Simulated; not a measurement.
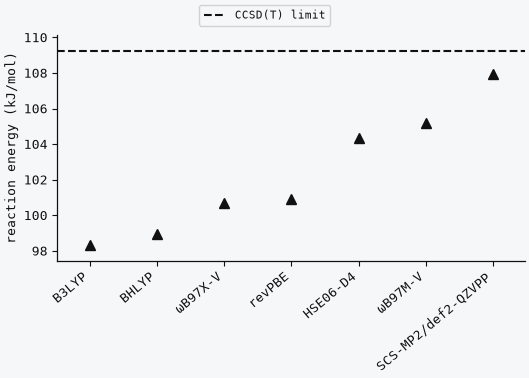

Electronic reaction energy of CH₄BrFGe ([CH3][GeH]([F])[Br]) + SnH₄O ([OH][SnH3]) → CH₆OSn (C[O][SnH3]) + GeH₂BrF ([F][GeH2][Br]) (SMILES in brackets) at several levels (functionals in def2-TZVPP unless a basis is named), isolated molecules at PBE0-D4 triple-zeta geometries, minima by their frequencies, no zero-point or thermal terms. The line is frozen-core CCSD(T) at the basis limit (MP2 extrapolated from triple and quadruple zeta, plus CCSD(T) less MP2 in a smaller set). No dispersion term is added to B3LYP, BHLYP and revPBE. The distance of SCS-MP2/def2-QZVPP to the limit includes basis error. Core potentials past Kr.

### What range do the values span, the line included?

From 98.3 kJ/mol (B3LYP) to 109.3 kJ/mol (CCSD(T) limit).

### Which level comes closest to the line (CCSD(T) limit), and which misses most?

Closest SCS-MP2/def2-QZVPP (108.0 kJ/mol), against 109.3 kJ/mol; farthest B3LYP (98.3 kJ/mol).

Known limits of this run: no scalar relativity up to krypton; outer-core shells are correlated without core-valence functions, which makes the correlated values less sure; spin-orbit coupling is left out, and with Sn it can shift these values.
